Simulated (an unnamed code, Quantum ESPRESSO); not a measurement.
# KMgI3 (invented, perovskite type): band edges in two programs

Aim: do two plane-wave programs agree on the gap, masses and deformation potentials of KMgI3 (invented, perovskite type)?

Main program and level: Quantum ESPRESSO 7.5 and the unnamed code; DFT PBE, scalar-relativistic, plane waves, GBRV ultrasoft pseudopotentials, in the first sound run; inputs show where later runs differ.

## (1) The structure

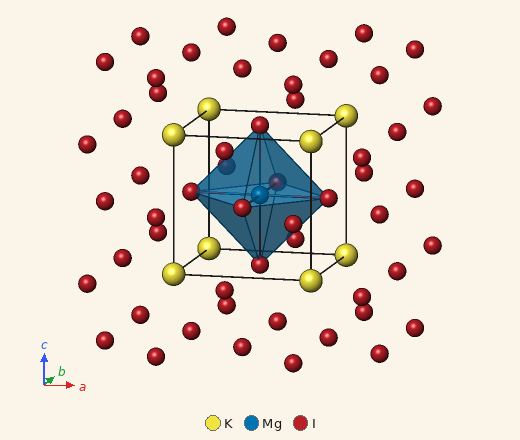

The cell as given, slightly off an axis (potassium yellow, magnesium blue, iodine red). Some periodic images of atoms are drawn too.

## (2) Ground state, Quantum ESPRESSO

The self-consistent density of the unstrained cell, on which its band runs build.

The input, scf.in:

```
&CONTROL
  calculation = 'scf'
  prefix      = 'x'
  outdir      = './tmp'
  pseudo_dir  = './pseudo'
  tprnfor     = .true.
  tstress     = .true.
/
&SYSTEM
  ibrav       = 0
  nat         = 5
  ntyp        = 3
  ecutwfc     = 45.0
  ecutrho     = 270.0
  occupations = 'fixed'
  nbnd        = 22
/
&ELECTRONS
  conv_thr         = 1.0d-12
  mixing_beta      = 0.7
  electron_maxstep = 100
/
ATOMIC_SPECIES
 K      39.0983  K.upf
 Mg     24.3050  Mg.upf
 I     126.9045  I.upf
CELL_PARAMETERS angstrom
     5.848614860    0.000000000    0.000000000
     0.000000000    5.848614860    0.000000000
     0.000000000    0.000000000    5.848614860
ATOMIC_POSITIONS crystal
 K      0.000000000   0.000000000   0.000000000
 Mg     0.500000000   0.500000000   0.500000000
 I      0.500000000   0.500000000   0.000000000
 I      0.500000000   0.000000000   0.500000000
 I      0.000000000   0.500000000   0.500000000
K_POINTS automatic
 4 4 4 0 0 0
```

Started as:

```
$ OMP_NUM_THREADS=1 mpirun -n 4 pw.x -nk 4 -in scf.in > scf.out
```

The log of the run:

```text
Program PWSCF v.7.5

     This program is part of the open-source Quantum ESPRESSO suite
     for quantum simulation of materials; please cite
         "P. Giannozzi et al., J. Phys.:Condens. Matter 21 395502 (2009);
         "P. Giannozzi et al., J. Phys.:Condens. Matter 29 465901 (2017);
         "P. Giannozzi et al., J. Chem. Phys. 152 154105 (2020);
     in publications or presentations arising from this work. More details at

     Message from routine setup:
     using ibrav=0 with symmetry is DISCOURAGED, use correct ibrav instead

     G-vector sticks info
     --------------------
     sticks:   dense  smooth     PW     G-vecs:    dense   smooth      PW
     Sum        2617    1749    505               101073    54963    8409

     Using Slab Decomposition

     bravais-lattice index     =            0
     lattice parameter (alat)  =      11.0523  a.u.
     unit-cell volume          =    1350.0681 (a.u.)^3
     number of atoms/cell      =            5
     number of atomic types    =            3
     number of electrons       =        40.00
     number of Kohn-Sham states=           22
     kinetic-energy cutoff     =      45.0000  Ry
     charge density cutoff     =     270.0000  Ry
     scf convergence threshold =      1.0E-12
     mixing beta               =       0.7000
     number of iterations used =            8  plain     mixing
     Exchange-correlation= SLA  PW   PBE  PBE
                           (   1   4   3   4   0   0   0)

     celldm(1)=  11.052280  celldm(2)=   0.000000  celldm(3)=   0.000000
     celldm(4)=   0.000000  celldm(5)=   0.000000  celldm(6)=   0.000000

     crystal axes: (cart. coord. in units of alat)
               a(1) = (   1.000000   0.000000   0.000000 )
               a(2) = (   0.000000   1.000000   0.000000 )
               a(3) = (   0.000000   0.000000   1.000000 )

     reciprocal axes: (cart. coord. in units 2 pi/alat)
               b(1) = (  1.000000  0.000000  0.000000 )
               b(2) = (  0.000000  1.000000  0.000000 )
               b(3) = (  0.000000  0.000000  1.000000 )

     PseudoPot. # 1 for K  read from file:
     ./pseudo/K.upf
     Pseudo is Ultrasoft + core correction, Zval =  9.0
     Using radial grid of  841 points,  6 beta functions with:
                l(1) =   0
                l(2) =   0
                l(3) =   1
                l(4) =   1
                l(5) =   2
                l(6) =   2
     Q(r) pseudized with  6 coefficients,  rinner =    1.500   1.500   1.500
                                                       1.500   1.500

     PseudoPot. # 2 for Mg read from file:
     ./pseudo/Mg.upf
     Pseudo is Ultrasoft, Zval = 10.0
     Using radial grid of  821 points,  7 beta functions with:
                l(1) =   0
                l(2) =   0
                l(3) =   0
                l(4) =   1
                l(5) =   1
                l(6) =   2
                l(7) =   2
     Q(r) pseudized with  8 coefficients,  rinner =    1.200   1.200   1.200
                                                       1.200   1.200

     PseudoPot. # 3 for I  read from file:
     ./pseudo/I.upf
     Pseudo is Ultrasoft + core correction, Zval =  7.0
     Using radial grid of  893 points,  6 beta functions with:
                l(1) =   0
                l(2) =   0
                l(3) =   1
                l(4) =   1
                l(5) =   2
                l(6) =   2
     Q(r) pseudized with  8 coefficients,  rinner =    1.500   1.500   1.500
                                                       1.500   1.500

     atomic species   valence    mass     pseudopotential
     K                 9.00    39.09830     K ( 1.00)
     Mg               10.00    24.30500     Mg( 1.00)
     I                 7.00   126.90450     I ( 1.00)

     48 Sym. Ops., with inversion, found

   Cartesian axes

     site n.     atom                  positions (alat units)
         1        K      tau(   1) = (   0.0000000   0.0000000   0.0000000  )
         2        Mg     tau(   2) = (   0.5000000   0.5000000   0.5000000  )
         3        I      tau(   3) = (   0.5000000   0.5000000   0.0000000  )
         4        I      tau(   4) = (   0.5000000   0.0000000   0.5000000  )
         5        I      tau(   5) = (   0.0000000   0.5000000   0.5000000  )

     number of k points=    10
                       cart. coord. in units 2pi/alat
        k(    1) = (   0.0000000   0.0000000   0.0000000), wk =   0.0312500
        k(    2) = (   0.0000000   0.0000000   0.2500000), wk =   0.1875000
        k(    3) = (   0.0000000   0.0000000  -0.5000000), wk =   0.0937500
        k(    4) = (   0.0000000   0.2500000   0.2500000), wk =   0.3750000
        k(    5) = (   0.0000000   0.2500000  -0.5000000), wk =   0.3750000
        k(    6) = (   0.0000000  -0.5000000  -0.5000000), wk =   0.0937500
        k(    7) = (   0.2500000   0.2500000   0.2500000), wk =   0.2500000
        k(    8) = (   0.2500000   0.2500000  -0.5000000), wk =   0.3750000
        k(    9) = (   0.2500000  -0.5000000  -0.5000000), wk =   0.1875000
        k(   10) = (  -0.5000000  -0.5000000  -0.5000000), wk =   0.0312500

     Dense  grid:   101073 G-vectors     FFT dimensions: (  60,  60,  60)

     Smooth grid:    54963 G-vectors     FFT dimensions: (  48,  48,  48)

     Check: negative core charge=   -0.000002

     Initial potential from superposition of free atoms

     starting charge      39.1960, renormalised to      40.0000
     Starting wfcs are   25 randomized atomic wfcs

     per-process dynamical memory:    75.6 Mb

     Self-consistent Calculation

     iteration #  1     ecut=    45.00 Ry     beta= 0.70
     Davidson diagonalization with overlap
     ethr =  1.00E-02,  avg # of iterations =  2.8

     Threshold (ethr) on eigenvalues was too large:
     Diagonalizing with lowered threshold

     Davidson diagonalization with overlap
     ethr =  5.85E-04,  avg # of iterations =  2.7

     total energy              =    -379.62054603 Ry
     estimated scf accuracy    <       0.22019102 Ry

     iteration #  2     ecut=    45.00 Ry     beta= 0.70
     Davidson diagonalization with overlap
     ethr =  5.50E-04,  avg # of iterations =  3.6

     total energy              =    -379.68186601 Ry
     estimated scf accuracy    <       0.01676855 Ry

     iteration #  3     ecut=    45.00 Ry     beta= 0.70
     Davidson diagonalization with overlap
     ethr =  4.19E-05,  avg # of iterations =  5.7

     total energy              =    -379.68570229 Ry
     estimated scf accuracy    <       0.00082011 Ry

     iteration #  4     ecut=    45.00 Ry     beta= 0.70
     Davidson diagonalization with overlap
     ethr =  2.05E-06,  avg # of iterations =  6.1

     total energy              =    -379.68593381 Ry
     estimated scf accuracy    <       0.00005799 Ry

     iteration #  5     ecut=    45.00 Ry     beta= 0.70
     Davidson diagonalization with overlap
     ethr =  1.45E-07,  avg # of iterations =  5.3

     total energy              =    -379.68596530 Ry
     estimated scf accuracy    <       0.00000062 Ry

     iteration #  6     ecut=    45.00 Ry     beta= 0.70
     Davidson diagonalization with overlap
     ethr =  1.54E-09,  avg # of iterations = 10.1

     total energy              =    -379.68596857 Ry
     estimated scf accuracy    <       0.00000009 Ry

     iteration #  7     ecut=    45.00 Ry     beta= 0.70
     Davidson diagonalization with overlap
     ethr =  2.13E-10,  avg # of iterations =  4.6

     total energy              =    -379.68596859 Ry
     estimated scf accuracy    <          8.6E-09 Ry

     iteration #  8     ecut=    45.00 Ry     beta= 0.70
     Davidson diagonalization with overlap
     ethr =  2.15E-11,  avg # of iterations =  4.4

     total energy              =    -379.68596860 Ry
     estimated scf accuracy    <          7.9E-11 Ry

     iteration #  9     ecut=    45.00 Ry     beta= 0.70
     Davidson diagonalization with overlap
     ethr =  1.97E-13,  avg # of iterations =  9.7

     total energy              =    -379.68596860 Ry
     estimated scf accuracy    <          1.4E-11 Ry

     iteration # 10     ecut=    45.00 Ry     beta= 0.70
     Davidson diagonalization with overlap
     ethr =  1.00E-13,  avg # of iterations =  2.3

     total energy              =    -379.68596860 Ry
     estimated scf accuracy    <          6.4E-12 Ry

     iteration # 11     ecut=    45.00 Ry     beta= 0.70
     Davidson diagonalization with overlap
     ethr =  1.00E-13,  avg # of iterations =  1.0

     End of self-consistent calculation

          k = 0.0000 0.0000 0.0000 (  6931 PWs)   bands (ev):

   -73.4120 -40.1727 -40.1727 -40.1727 -27.2598 -10.7143 -10.7143 -10.7143
    -9.3211  -8.5381  -8.5381  -0.4450  -0.4450  -0.4450   1.7603   1.7603
     1.7603   2.0860   2.0860   2.0860   3.7632   5.9323

          k = 0.0000 0.0000 0.2500 (  6896 PWs)   bands (ev):

   -73.4120 -40.1727 -40.1727 -40.1727 -27.2598 -10.7202 -10.7140 -10.7140
    -9.2251  -8.6402  -8.5350  -0.3656  -0.3354  -0.3354   1.4157   1.5769
     1.5769   1.6396   1.9829   1.9829   4.6883   6.6106

          k = 0.0000 0.0000-0.5000 (  6848 PWs)   bands (ev):

   -73.4120 -40.1727 -40.1727 -40.1727 -27.2597 -10.7260 -10.7136 -10.7136
    -9.0701  -8.8016  -8.5319  -0.2133  -0.1979  -0.1979   0.8659   1.3218
     1.3218   1.5284   1.9423   1.9423   5.9366   7.4011

          k = 0.0000 0.2500 0.2500 (  6889 PWs)   bands (ev):

   -73.4120 -40.1727 -40.1727 -40.1727 -27.2597 -10.7200 -10.7175 -10.7137
    -9.1386  -8.6656  -8.5943  -0.8308  -0.2162   0.3025   0.7924   1.4566
     1.5196   1.7495   1.7835   2.1548   5.2459   7.1076

          k = 0.0000 0.2500-0.5000 (  6856 PWs)   bands (ev):

   -73.4120 -40.1727 -40.1727 -40.1727 -27.2597 -10.7234 -10.7172 -10.7133
    -8.9933  -8.7925  -8.6109  -0.9852  -0.0623   0.4491   0.7367   1.2219
     1.3169   1.6443   1.7813   2.1775   6.3460   7.6132

          k = 0.0000-0.5000-0.5000 (  6872 PWs)   bands (ev):

   -73.4120 -40.1727 -40.1727 -40.1727 -27.2597 -10.7209 -10.7209 -10.7130
    -8.8231  -8.7834  -8.7834  -1.2744   0.1238   0.1859   1.2456   1.2456
     1.3120   1.3120   1.5789   2.5565   7.5413   7.9137

          k = 0.2500 0.2500 0.2500 (  6899 PWs)   bands (ev):

   -73.4120 -40.1727 -40.1727 -40.1727 -27.2597 -10.7196 -10.7164 -10.7164
    -9.0632  -8.6635  -8.6635  -1.2801   0.3838   0.3838   0.7010   1.0305
     1.0305   2.1315   2.1622   2.1622   5.5882   7.2127

          k = 0.2500 0.2500-0.5000 (  6886 PWs)   bands (ev):

   -73.4120 -40.1727 -40.1727 -40.1727 -27.2597 -10.7212 -10.7170 -10.7152
    -8.9332  -8.7875  -8.6614  -1.5162   0.4312   0.6074   0.6174   0.6780
     1.3360   2.0289   2.1538   2.2631   6.5273   7.2242

          k = 0.2500-0.5000-0.5000 (  6920 PWs)   bands (ev):

   -73.4120 -40.1727 -40.1727 -40.1727 -27.2597 -10.7189 -10.7189 -10.7151
    -8.8026  -8.7825  -8.7825  -1.8210   0.2387   0.5629   0.5629   0.9330
     1.5860   2.1407   2.1407   2.5664   6.8716   7.4245

          k =-0.5000-0.5000-0.5000 (  6872 PWs)   bands (ev):

   -73.4120 -40.1727 -40.1727 -40.1727 -27.2597 -10.7169 -10.7169 -10.7169
    -8.7816  -8.7816  -8.7816  -2.1627   0.2938   0.2938   0.2938   1.5931
     1.5931   2.5765   2.5765   2.5765   6.3655   6.9444

     highest occupied, lowest unoccupied level (ev):     2.5765    3.7632

!    total energy              =    -379.68596860 Ry
     estimated scf accuracy    <          3.3E-13 Ry

     The total energy is the sum of the following terms:
     one-electron contribution =    -159.14269629 Ry
     hartree contribution      =      87.04837101 Ry
     xc contribution           =    -171.26429321 Ry
     ewald contribution        =    -136.32735011 Ry

     convergence has been achieved in  11 iterations

     Forces acting on atoms (cartesian axes, Ry/au):

     atom    1 type  1   force =     0.00000000    0.00000000    0.00000000
     atom    2 type  2   force =     0.00000000    0.00000000    0.00000000
     atom    3 type  3   force =     0.00000000    0.00000000    0.00000000
     atom    4 type  3   force =     0.00000000    0.00000000    0.00000000
     atom    5 type  3   force =     0.00000000    0.00000000    0.00000000

     Total force =     0.000000     Total SCF correction =     0.000000

     Computing stress (Cartesian axis) and pressure

          total   stress  (Ry/bohr**3)                   (kbar)     P=        0.03
   0.00000023   0.00000000   0.00000000            0.03        0.00        0.00
   0.00000000   0.00000023   0.00000000            0.00        0.03        0.00
   0.00000000   0.00000000   0.00000023            0.00        0.00        0.03

     Writing all to output data dir ./tmp/x.save/ :
     XML data file, charge density, pseudopotentials, collected wavefunctions

   JOB DONE.
```

It took 21 s on 4 MPI ranks of Arm Neoverse V2, shared host; peak memory 0.2 GiB; 84 s of CPU time.

Numbers from this step:

- free energy: -5165.8908 eV
- energy per atom: -1033.1782 eV
- volume per atom: 40.01 Å³
- pressure: 0.003000 GPa
- gap on the ground-state mesh: 1.187 eV

At this level the gap is 1.19 eV on the k-mesh of the self-consistent run, which can miss the band edges.

[end of part 1 of 5]

[Launcher and loader lines and one remark on files are left out of these logs.]

[Logs are printed without paths, hosts, clocks, repeated set-up lines and the standing remarks that a program may print on its own settings, such as how far it seeks lower states.]

[Hosts, paths, dates, database ids (printed as entryN), source tags and the programs' standing remarks are cut or masked in the printed files.]
